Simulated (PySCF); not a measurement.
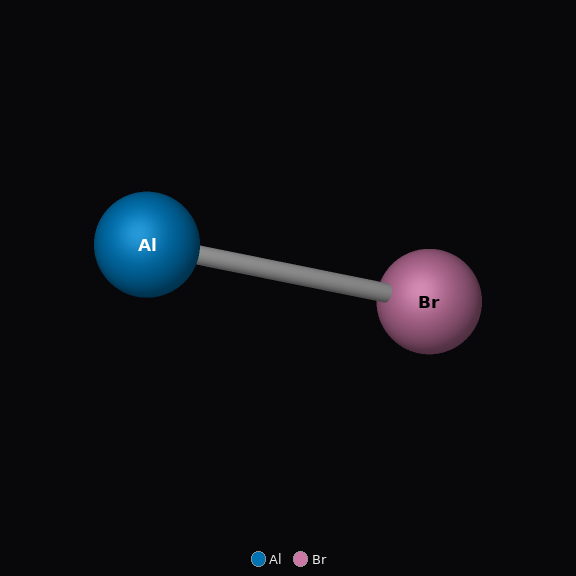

The computed structure is the end point of a GFN2-xTB optimisation. No frequency run is at hand to confirm it as a minimum.

**Give the formula.**

AlBr, 2 atoms: 1 aluminium and 1 bromine.

**How many bonds of each kind are drawn?**

1 Al–Br.

**Give a SMILES string for it.**

[Al][Br]

**Give the symmetry (Schoenflies symbol).**

C∞v.

The TDDFT B3LYP/def2-SVPD run behind this (2 atoms in its input) needed 1.7 s of wall time on one thread (processor not recorded).
